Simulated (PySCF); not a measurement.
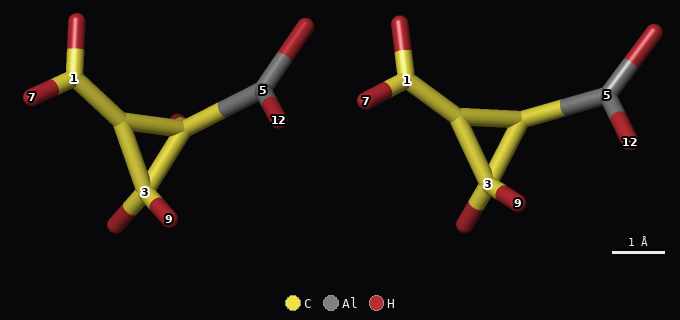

Two geometries of C₄H₇Al, drawn at one scale. One is the start of a relaxation, the other its converged end. A stick model, seen face on.

Computed with PBE0-D3(BJ)/def2-SVP geometry optimisation, gas phase (PySCF). 

Which one is relaxed?

Answer. The left one is the relaxed one. The start comes from GFN2-xTB. Its atoms were then displaced at random by about 0.01 Å. The energy falls by 0.303 eV in 10 geometry steps. The largest move after the best rigid fit is that of an H atom, 0.56 Å. Largest moves by element: H 0.56 Å, C 0.19 Å, Al 0.16 Å. Near-neighbour distances that change, for instance: Al–H 1.533 → 1.591 Å, C–C 1.278 → 1.327 Å, C–H 1.051 → 1.096 Å, C–C 1.576 → 1.543 Å. Among the angles between lasting bonds that change: C–C–Al 108.8° → 118.8°, Al–C–H 129.0° → 121.4°, C–C–Al 116.5° → 109.4°. The run took 43 s on 1 thread of Arm Neoverse V1 (shared host).
